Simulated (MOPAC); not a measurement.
**Si3NH8 (SMILES [SiH2][SiH2]N[SiH3]): PM6-DH2X (electric field (1, 0, 0.2) V/angstrom)**

What is the electrostatic solvation energy at fixed shape (COSMO, methanol) of Si3NH8 at PM6-DH2X (electric field (1, 0, 0.2) V/angstrom)? 

The results are computed with MOPAC 23.2.5.

4 further runs of the same task are left out: 2 that didn't finish, 2 set aside as unsound or not needed.

**1. The structure to begin with**

Si3NH8 has 12 atoms, charge 0, and is taken as a doublet. As SMILES, `[SiH2][SiH2]N[SiH3]`. The coordinates come from a GFN2-xTB relaxation. This is one conformer, not always the lowest.

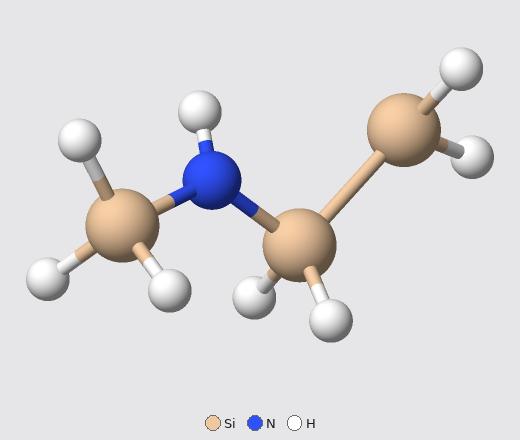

The structure, seen from a chosen angle (silicon light orange, nitrogen blue, hydrogen white).

**2. The energy at PM6-DH2X (electric field (1, 0, 0.2) V/angstrom)**

mol.xyz reads:

```xyz
12

Si    -2.027950     1.703800     0.403210
Si    -0.805110     0.103080    -0.649810
N      0.474760    -0.279620     0.469200
Si     1.882450    -1.237640     0.183960
H     -3.367420     2.005890    -0.113940
H     -1.458770     3.014700     0.741040
H     -1.637320    -1.090080    -0.907770
H     -0.094810     0.375190    -1.910270
H      0.242950    -0.160000     1.442350
H      1.552510    -2.656180    -0.001190
H      2.516700    -0.719590    -1.026540
H      2.722010    -1.059540     1.369750
```

calc.py reads:

```python
from ase.calculators.mopac import MOPAC
from ase.io import read

mol = read("mol.xyz")
calc = MOPAC(label="job", method="PM6-DH2X", task="1SCF GRADIENTS MULLIK DISP FIELD=(1.0,0,0.2) THREADS=1 AUX(PRECISION=6) UHF DOUBLET", charge=0)
mol.calc = calc
energy = mol.get_potential_energy()
print("energy / eV: %.6f" % energy)
print("forces (eV/A):")
for sym, f in zip(mol.get_chemical_symbols(), mol.get_forces()):
    print(f"{sym:2s} {f[0]:10.5f} {f[1]:10.5f} {f[2]:10.5f}")
print("heat of formation (kcal/mol): %.4f" % (calc.get_final_heat_of_formation() / 0.0433641153))
```

On the command line:

```sh
$ export ASE_MOPAC_COMMAND="mopac PREFIX.mop > /dev/null 2>&1"
$ python calc.py
```

The program printed:

```text
energy / eV: 0.610038
forces (eV/A):
Si    0.68555   -1.18189   -0.62339
Si   -2.15418    1.50005   -0.70280
N     2.28829   -1.27114    0.80710
Si   -1.04813    0.64619   -0.05934
H    -0.75317   -0.12760   -0.27924
H     0.46094    0.49281    0.17844
H    -0.25240   -0.07026    0.02409
H     0.02666    0.17717   -0.33161
H    -0.28181    0.18440    0.96864
H     0.22953   -0.05434    0.02353
H     0.38586   -0.13198   -0.10836
H     0.41286   -0.16340    0.10293
heat of formation (kcal/mol): 14.0678
```

The calculator wrote job.mop:

```
PM6-DH2X 1SCF GRADIENTS MULLIK DISP FIELD=(1.0,0,0.2) THREADS=1 AUX(PRECISION=6) UHF DOUBLET RELSCF=0.0001 
Title: ASE calculation

 Si -2.02795 1 1.7038 1 0.40321 1
 Si -0.80511 1 0.10308 1 -0.64981 1
 N  0.47476 1 -0.27962 1 0.4692 1
 Si 1.88245 1 -1.23764 1 0.18396 1
 H  -3.36742 1 2.00589 1 -0.11394 1
 H  -1.45877 1 3.0147 1 0.74104 1
 H  -1.63732 1 -1.09008 1 -0.90777 1
 H  -0.09481 1 0.37519 1 -1.91027 1
 H  0.24295 1 -0.16 1 1.44235 1
 H  1.55251 1 -2.65618 1 -0.00119 1
 H  2.5167 1 -0.71959 1 -1.02654 1
 H  2.72201 1 -1.05954 1 1.36975 1
```

Wall time 1 s (1 thread of Arm Neoverse N1, shared host).

**3. A single-point energy at PM6-DH2X (COSMO methanol, electric field (1, 0, 0.2) V/angstrom)**

mol.xyz is that of step 2.

calc.py reads:

```python
from ase.calculators.mopac import MOPAC
from ase.io import read

mol = read("mol.xyz")
calc = MOPAC(label="job", method="PM6-DH2X", task="1SCF GRADIENTS EPS=32.6 DISP FIELD=(1.0,0,0.2) MULLIK THREADS=1 AUX(PRECISION=6) UHF DOUBLET")
mol.calc = calc
e = mol.get_potential_energy()
print(f"heat of formation: {e:.6f} eV")
print("dipole (e A):", mol.get_dipole_moment().round(4))
```

On the command line:

```sh
$ export ASE_MOPAC_COMMAND="mopac PREFIX.mop > /dev/null 2>&1"
$ python calc.py
```

The program printed:

```text
heat of formation: 0.327319 eV
dipole (e A): [-1.198   0.4584  0.1984]
```

The calculator wrote job.mop:

```
PM6-DH2X 1SCF GRADIENTS EPS=32.6 DISP FIELD=(1.0,0,0.2) MULLIK THREADS=1 AUX(PRECISION=6) UHF DOUBLET RELSCF=0.0001 
Title: ASE calculation

 Si -2.02795 1 1.7038 1 0.40321 1
 Si -0.80511 1 0.10308 1 -0.64981 1
 N  0.47476 1 -0.27962 1 0.4692 1
 Si 1.88245 1 -1.23764 1 0.18396 1
 H  -3.36742 1 2.00589 1 -0.11394 1
 H  -1.45877 1 3.0147 1 0.74104 1
 H  -1.63732 1 -1.09008 1 -0.90777 1
 H  -0.09481 1 0.37519 1 -1.91027 1
 H  0.24295 1 -0.16 1 1.44235 1
 H  1.55251 1 -2.65618 1 -0.00119 1
 H  2.5167 1 -0.71959 1 -1.02654 1
 H  2.72201 1 -1.05954 1 1.36975 1
```

Run time: 1 s. Hardware: 1 thread of Arm Neoverse N1, shared host.

**4. Results**

At PM6-DH2X (electric field (1, 0, 0.2) V/angstrom):

| quantity | value |
| --- | --- |
| gas phase: total energy | -18.61918 Eh |
| gas phase: dipole moment | 4.15 D |
| gas phase: dispersion energy | -0.95 kJ/mol |
| gas phase: heat of formation at this unrelaxed shape | 14.1 kcal/mol |
| gas phase: ⟨S²⟩ | 0.755 |
| gas phase: largest force on an atom | 2.739 eV/Å |
| COSMO, methanol: total energy | -18.62957 Eh |
| COSMO, methanol: dipole moment | 6.23 D |
| COSMO, methanol: dispersion energy | -0.95 kJ/mol |
| COSMO, methanol: heat of formation at this unrelaxed shape | 7.5 kcal/mol |
| COSMO, methanol: ⟨S²⟩ | 0.756 |
| COSMO, methanol: largest force on an atom | 3.832 eV/Å |
| energy change from gas to solvent at fixed shape | -0.283 eV |

The solvent model (COSMO, methanol) lowers the energy by 0.28 eV (−27.3 kJ/mol) at the same shape. It holds the electrostatic part alone, without cavity or dispersion terms. The largest force (COSMO, methanol) is 3.83 eV/Å: the shape isn't a stationary point for this species at this level. The largest force (gas phase) is 2.74 eV/Å: the shape isn't a stationary point for this species at this level.
